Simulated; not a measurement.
C2H7NTe: several calculations on one system

### Relaxation

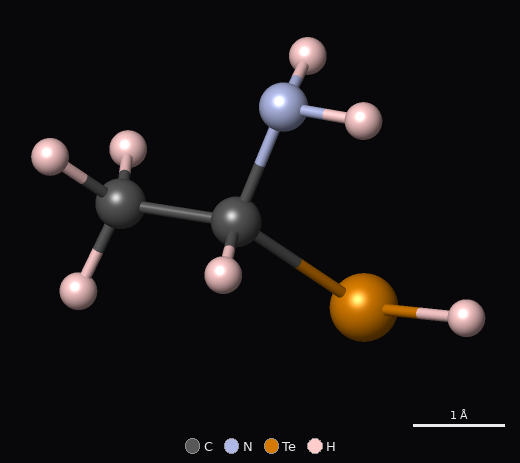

Starting structure of C2H7NTe. The picture is a ball-and-stick view, seen at a tilt.

The run was meant to prepare an end point of a later path (torsion) calculation, from a guessed geometry; whether the relaxed structure still is that end point isn't judged here.

These are results of RKS B3LYP-D4/def2-SVP, not measurements.

Input file:
```yaml
crystal:
  periodic: [false, false, false]
  atoms:
    - { symbol: C, position_ang: [-0.9493, 0.978, 0.0427] }
    - { symbol: C, position_ang: [-0.1102, -0.1947, 0.2646] }
    - { symbol: "N", position_ang: [1.2576, 0.2221, 0.3529] }
    - { symbol: Te, position_ang: [-0.2867, -1.602, -1.3391] }
    - { symbol: H, position_ang: [-0.7288, 1.512, -0.9439] }
    - { symbol: H, position_ang: [-0.8755, 1.7653, 0.8608] }
    - { symbol: H, position_ang: [-2.0348, 0.7098, -0.0071] }
    - { symbol: H, position_ang: [-0.3747, -0.6636, 1.2091] }
    - { symbol: H, position_ang: [1.6139, 0.5663, -0.5311] }
    - { symbol: H, position_ang: [1.862, -0.6226, 0.6263] }
    - { symbol: H, position_ang: [0.6919, -2.7275, -0.5146] }
basis:
  gaussian: { orbitals: def2-SVP }
hamiltonian:
  xc: b3lyp
  dispersion: d4
relax:
  f_tol: 0.015
  max_steps: 40
```

Run as
```bash
dft run input.yaml --threads 2 --pin off --max-ram 3072MiB --backend cpu --events-out ev --progress --plain --runs-dir out
```

Predict the outcome.

Answer. Te4 moves most after the best rigid fit: 0.21 Å. Largest moves by element: Te 0.21 Å, H 0.18 Å, N 0.08 Å, C 0.08 Å. Among the contacts that change: C2–Te4 2.141 → 2.305 Å, C1–C2 1.459 → 1.519 Å, N3–H10 1.074 → 1.017 Å, C1–H5 1.143 → 1.103 Å. Among the angles between lasting bonds that change: Te4–C2–H8 110.3° → 101.5°, N3–C2–Te4 108.4° → 115.3°, C1–C2–Te4 111.5° → 106.4°. The energy falls by 0.426 eV in 6 geometry steps. Largest force component: 2.6 eV/Å at the start, 0.014 eV/Å at the end. Cost: 18 s on 2 threads of Intel(R) Xeon(R) 6975P-C (Granite Rapids), with other jobs on the host, peak memory 0.26 GiB.

Step by step:

```json
{"step": "0", "E − E(0), eV": "0.0000", "largest force component, eV/Å": "2.5539"}
{"step": "1", "E − E(0), eV": "-0.3722", "largest force component, eV/Å": "1.0484"}
{"step": "2", "E − E(0), eV": "-0.4060", "largest force component, eV/Å": "0.5016"}
{"step": "3", "E − E(0), eV": "-0.4174", "largest force component, eV/Å": "0.3769"}
{"step": "4", "E − E(0), eV": "-0.4228", "largest force component, eV/Å": "0.1619"}
{"step": "5", "E − E(0), eV": "-0.4251", "largest force component, eV/Å": "0.0905"}
{"step": "6", "E − E(0), eV": "-0.4258", "largest force component, eV/Å": "0.0140"}
```

Final geometry:

```xyz
11

C    -0.9741    1.0041    0.0099
C    -0.0455   -0.1640    0.2942
N     1.3065    0.2418    0.4195
Te   -0.4533   -1.7346   -1.3422
H    -0.7300    1.4877   -0.9508
H    -0.8572    1.7601    0.8040
H    -2.0254    0.6832   -0.0244
H    -0.3566   -0.7046    1.1975
H     1.6577    0.7006   -0.4207
H     1.9336   -0.5249    0.6505
H     0.6097   -2.8062   -0.6170
```

After the run, drawn alike:

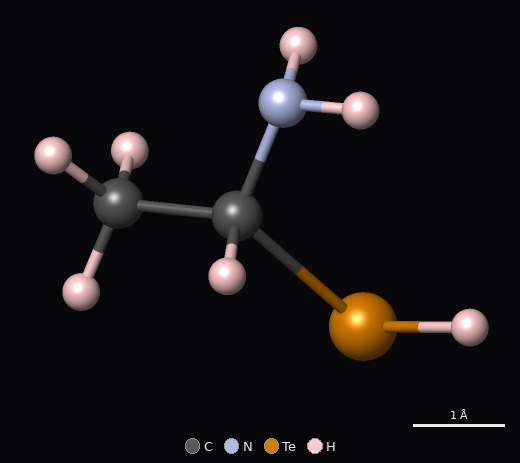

### Relaxation

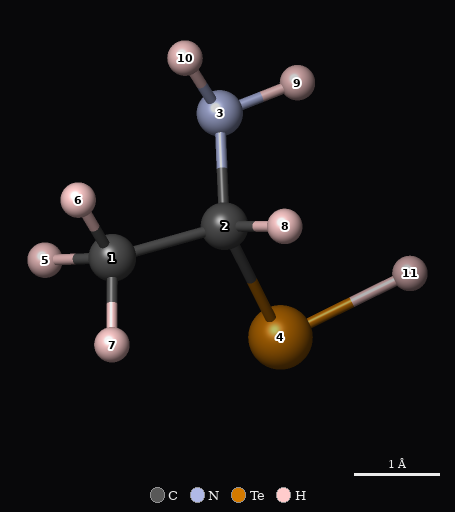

Starting structure of C$_{2}$H$_{7}$NTe. Style: ball-and-stick. Shown at a tilt.

The run was meant to prepare an end point of a later path (torsion) calculation, from a guessed geometry; whether the relaxed structure still is that end point isn't judged here.

Theory: RKS B3LYP-D4/def2-SVP.

The input:
```yaml
crystal:
  periodic: [false, false, false]
  atoms:
    - { symbol: C, position_ang: [-0.9493, 0.978, 0.0427] }
    - { symbol: C, position_ang: [-0.1102, -0.1947, 0.2646] }
    - { symbol: "N", position_ang: [1.2576, 0.2221, 0.3529] }
    - { symbol: Te, position_ang: [-0.2867, -1.602, -1.3391] }
    - { symbol: H, position_ang: [-0.7288, 1.512, -0.9439] }
    - { symbol: H, position_ang: [-0.8755, 1.7653, 0.8608] }
    - { symbol: H, position_ang: [-2.0348, 0.7098, -0.0071] }
    - { symbol: H, position_ang: [-0.3747, -0.6636, 1.2091] }
    - { symbol: H, position_ang: [1.87312, -0.53157, 0.63574] }
    - { symbol: H, position_ang: [1.34003, 0.99018, 1.0991] }
    - { symbol: H, position_ang: [0.6919, -2.7275, -0.5146] }
basis:
  gaussian: { orbitals: def2-SVP }
hamiltonian:
  xc: b3lyp
  dispersion: d4
relax:
  f_tol: 0.015
  max_steps: 40
```

Run as
```bash
dft run input.yaml --threads 2 --pin off --max-ram 3072MiB --backend cpu --events-out ev --progress --plain --runs-dir out
```

Predict the outcome.

Answer. H11 moves most after the best rigid fit: 1.62 Å. Largest moves by element: H 1.62 Å, Te 0.67 Å, N 0.31 Å, C 0.27 Å. Near-neighbour distances that change, for instance: C2–Te4 2.141 → 2.233 Å, C1–C2 1.459 → 1.518 Å, N3–H10 1.074 → 1.021 Å, C1–H5 1.143 → 1.100 Å. Bond angles that change, for instance: N3–C2–H8 107.7° → 115.1°, Te4–C2–H8 110.3° → 103.7°, C2–C1–H6 114.2° → 109.7°. Among other motions, groups turn about C2–Te4 by about 90°. The energy falls by 37.0 kJ/mol in 29 accepted moves (32 points after the start). The largest force component goes from 2.5 to 0.0084 eV/Å. The line search rejected the trial steps at points 21, 27, 28 of the run, counted from 0. The forces were under the threshold at step 7 (counted from 0), but the run went on from there.

History of the run:

| step | E − E(0), kJ/mol | largest force component, eV/Å | note |
| --- | --- | --- | --- |
| 0 | 0.00 | 2.4665 |  |
| 1 | -27.12 | 1.0154 |  |
| 2 | -30.22 | 0.2704 |  |
| 3 | -30.89 | 0.1684 |  |
| 4 | -31.00 | 0.1181 |  |
| 5 | -31.08 | 0.0629 |  |
| 6 | -31.10 | 0.0591 |  |
| 7 | -31.18 | 0.0121 |  |
| 8 | -31.18 | 0.0084 |  |
| 9 | -31.19 | 0.0225 |  |
| 10 | -31.20 | 0.0216 |  |
| 11 | -31.21 | 0.0218 |  |
| 12 | -31.22 | 0.0440 |  |
| 13 | -31.22 | 0.0438 |  |
| 15 | -31.23 | 0.0455 |  |
| 16 | -31.29 | 0.0750 |  |
| 17 | -31.33 | 0.0808 |  |
| 18 | -31.41 | 0.1606 |  |
| 19 | -31.58 | 0.1570 |  |
| 20 | -31.59 | 0.4111 |  |
| 22 | -32.77 | 0.1829 |  |
| 23 | -33.52 | 0.0818 |  |
| 24 | -34.33 | 0.1894 |  |
| 25 | -34.62 | 0.3673 |  |
| 26 | -36.38 | 0.2207 |  |
| 27 | -35.81 | 0.4192 | rejected |
| 29 | -36.80 | 0.1117 |  |
| 30 | -36.91 | 0.0370 |  |
| 31 | -36.98 | 0.0216 |  |
| 32 | -36.99 | 0.0084 |  |

The structure at the end:

```xyz
11

C    -0.9457    0.8237    0.0297
C     0.1466   -0.1848    0.3369
N     1.4325    0.4629    0.4401
Te    0.3822   -1.6747   -1.3100
H    -0.7071    1.3923   -0.8817
H    -1.0397    1.5400    0.8687
H    -1.9211    0.3362   -0.1061
H    -0.1391   -0.8008    1.2094
H     2.1272   -0.1392    0.8786
H     1.3665    1.3235    0.9854
H    -0.8997   -2.6211   -0.7909
```

After the run, drawn alike:

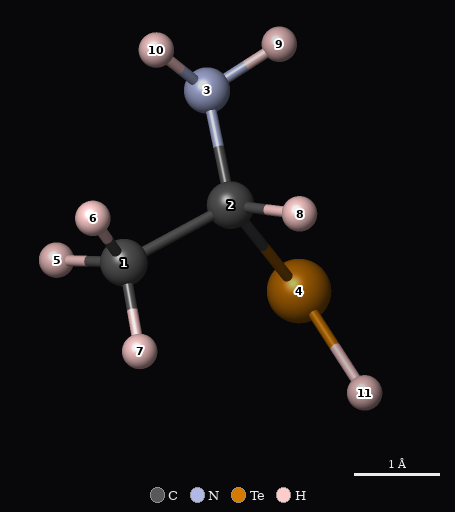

### Path

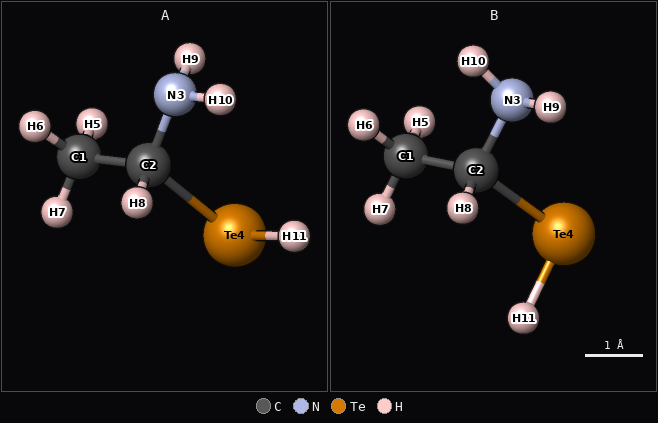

The two relaxed end points of a path for C2H7NTe. The picture is a ball-and-stick view, seen at a tilt.

These are results of RKS B3LYP-D4/def2-SVP, not measurements.

The input:
```yaml
crystal:
  periodic: [false, false, false]
  atoms:
    - { symbol: C, position_ang: [-0.973998, 1.004149, 0.009979] }
    - { symbol: C, position_ang: [-0.045493, -0.164008, 0.294155] }
    - { symbol: "N", position_ang: [1.30649, 0.241582, 0.41955] }
    - { symbol: Te, position_ang: [-0.453457, -1.734455, -1.342354] }
    - { symbol: H, position_ang: [-0.729839, 1.487825, -0.950654] }
    - { symbol: H, position_ang: [-0.85711, 1.760137, 0.804088] }
    - { symbol: H, position_ang: [-2.025285, 0.683453, -0.024405] }
    - { symbol: H, position_ang: [-0.356682, -0.70464, 1.197453] }
    - { symbol: H, position_ang: [1.657796, 0.700431, -0.420512] }
    - { symbol: H, position_ang: [1.933515, -0.525194, 0.650533] }
    - { symbol: H, position_ang: [0.609464, -2.806177, -0.617233] }
basis:
  gaussian: { orbitals: def2-SVP }
hamiltonian:
  xc: b3lyp
  dispersion: d4
neb:
  order_check: false
  images: 7
  f_tol: 0.05
  max_iterations: 60
  initial_path: idpp
  final_atoms:
    - { symbol: C, position_ang: [-0.92940592, 0.77689674, 0.02505185] }
    - { symbol: C, position_ang: [0.1997002, -0.22867947, 0.16144775] }
    - { symbol: "N", position_ang: [1.48417003, 0.41766831, 0.03456697] }
    - { symbol: Te, position_ang: [0.15478348, -1.7480361, -1.47474944] }
    - { symbol: H, position_ang: [-0.84844937, 1.32866531, -0.92359341] }
    - { symbol: H, position_ang: [-0.88090148, 1.5081238, 0.85489603] }
    - { symbol: H, position_ang: [-1.9134741, 0.28938667, 0.06455149] }
    - { symbol: H, position_ang: [0.06570612, -0.8284257, 1.08049154] }
    - { symbol: H, position_ang: [2.24326254, -0.17832026, 0.36021373] }
    - { symbol: H, position_ang: [1.51059246, 1.28786619, 0.56773187] }
    - { symbol: H, position_ang: [-1.02058296, -2.68204249, -0.7300084] }
```

Command:
```bash
dft run input.yaml --threads 2 --pin off --max-ram 3072MiB --backend cpu --events-out ev --progress --plain --runs-dir out
```

Predict the minimum-energy path and its barrier.

The energy climbs by 27.5 kJ/mol to image 4 and then falls by 12.2 kJ/mol, so the end point sits at +15.2 kJ/mol. The motion is a rotation about the C2–N3 bond by about 135°, with a turn of about 95° about C2–Te4. No bond forms or breaks between the ends. Among the angles between lasting bonds that change up to the highest image: N3–C2–Te4 115.3° → 111.5°, N3–C2–H8 109.8° → 112.9°. The band converged in 14 iterations, with a climbing image at the top. At the top, the vibrational analysis gives one imaginary mode (305i cm⁻¹), as a transition state must have.

Energies of the converged images:

```json
{"image": "0", "path (Å)": "0.00", "E (kJ/mol)": "0.0"}
{"image": "1", "path (Å)": "0.40", "E (kJ/mol)": "3.7"}
{"image": "2", "path (Å)": "0.80", "E (kJ/mol)": "13.6"}
{"image": "3", "path (Å)": "1.21", "E (kJ/mol)": "23.6"}
{"image": "4", "path (Å)": "1.61", "E (kJ/mol)": "27.5"}
{"image": "5", "path (Å)": "2.24", "E (kJ/mol)": "22.7"}
{"image": "6", "path (Å)": "2.88", "E (kJ/mol)": "20.4"}
{"image": "7", "path (Å)": "3.52", "E (kJ/mol)": "17.4"}
{"image": "8", "path (Å)": "4.16", "E (kJ/mol)": "15.2"}
```

The geometry at the top of the path:

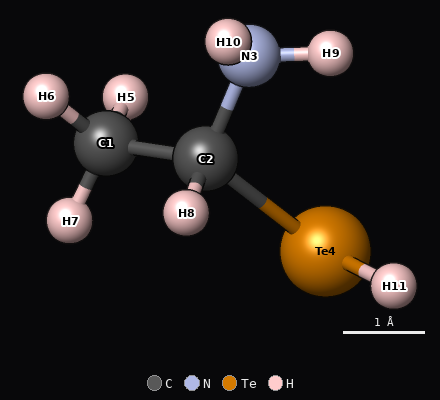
